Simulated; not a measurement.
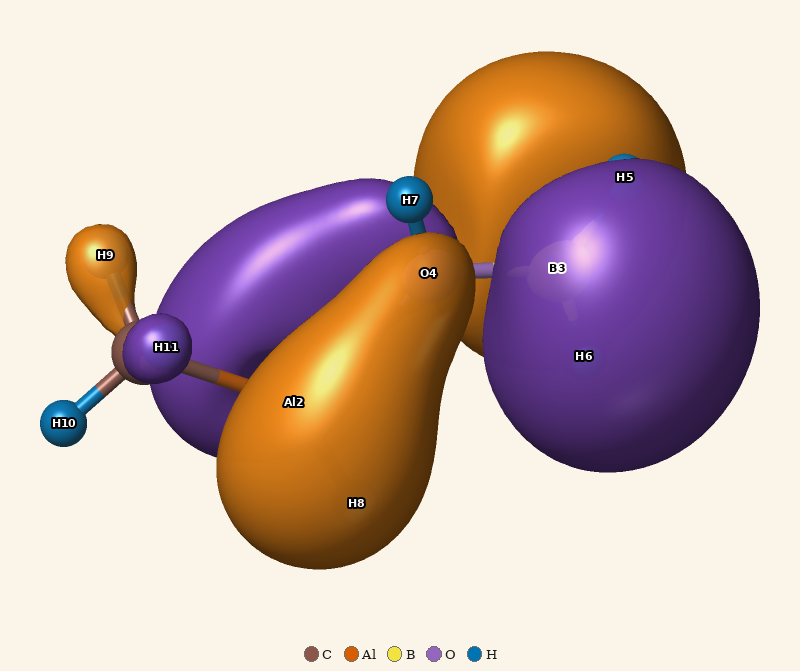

CH₇AlBO (SMILES B[OH+][AlH][CH3]) (charge +1). One frontier orbital at ±0.06 Å⁻³ᐟ² (orange and purple are the two phases), seen at a tilt.

Geometry: r2SCAN-D4/def2-SVP.

Computed with isolated molecule in a Gaussian basis; Kohn-Sham density functional theory, functional PBE0.

```tsv
atom	x (Å)	y (Å)	z (Å)
C	-0.3872	1.9281	0.4467
Al	-1.4308	0.5480	1.2605
B	-2.1216	-2.2101	0.2137
O	-1.4730	-0.9569	0.0465
H	-2.0046	-2.9913	-0.6821
H	-2.7138	-2.3341	1.2434
H	-0.9935	-0.8724	-0.8008
H	-2.2759	0.0922	2.4885
H	-0.8161	2.2674	-0.5128
H	-0.3263	2.8126	1.1021
H	0.6494	1.6059	0.2436
```

> Which orbital is it: HOMO or LUMO?

The LUMO, at −6.22 eV. Its weight (Hirshfeld) is mainly on B3 (about 60 %), Al2 (about 15 %), O4 (about 10 %), H5 (about 5 %) and H6 (about 5 %).

The run behind this (11 atoms in its input) took 6 s (wall time) on 2 threads of Arm Neoverse V1. The host was shared with other jobs. The program was a development build.
